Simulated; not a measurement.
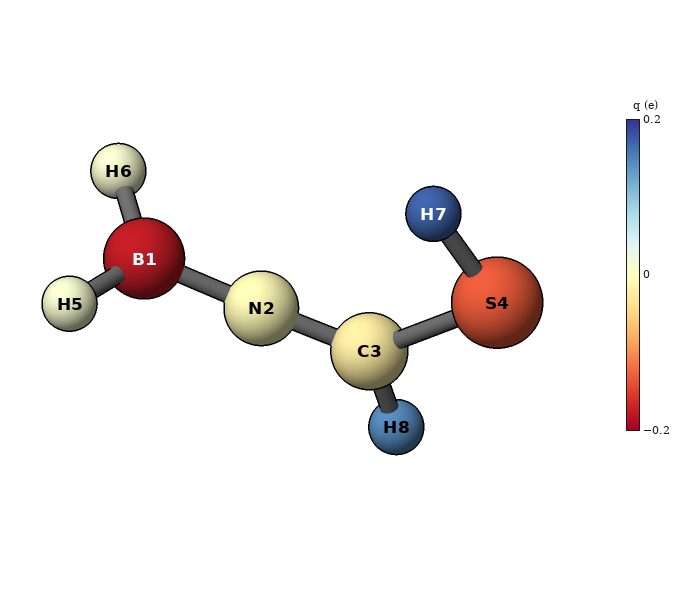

Atoms are coloured by their Mulliken charges. The geometry was computed by an optimisation with PBE0-D4/def2-TZVP. No frequency run is at hand to confirm it as a minimum. Method: RKS PBE0-D4/def2-TZVP.

Q: Which atom carries the highest charge (most positive or least negative)?

A: H7 (0.17 e).

Q: And the lowest?

A: B1 (−0.17 e).

List the Mulliken charges.

```json
{"atom": "B1", "value (e)": "−0.17"}
{"atom": "N2", "value (e)": "−0.01"}
{"atom": "C3", "value (e)": "−0.02"}
{"atom": "S4", "value (e)": "−0.13"}
{"atom": "H5", "value (e)": "0.01"}
{"atom": "H6", "value (e)": "0.01"}
{"atom": "H7", "value (e)": "0.17"}
{"atom": "H8", "value (e)": "0.14"}
```

Mulliken values depend strongly on the basis set and can even reverse the polarity of a bond.

The PBE0-D4/def2-TZVP run behind this (8 atoms in its input) took 34 s on 2 threads of Arm Neoverse V1. The command was `dft run in.yaml --threads 2 --pin off --events-out ev --progress --plain --max-ram 4352MiB`. The host was shared, and the program was a development build.
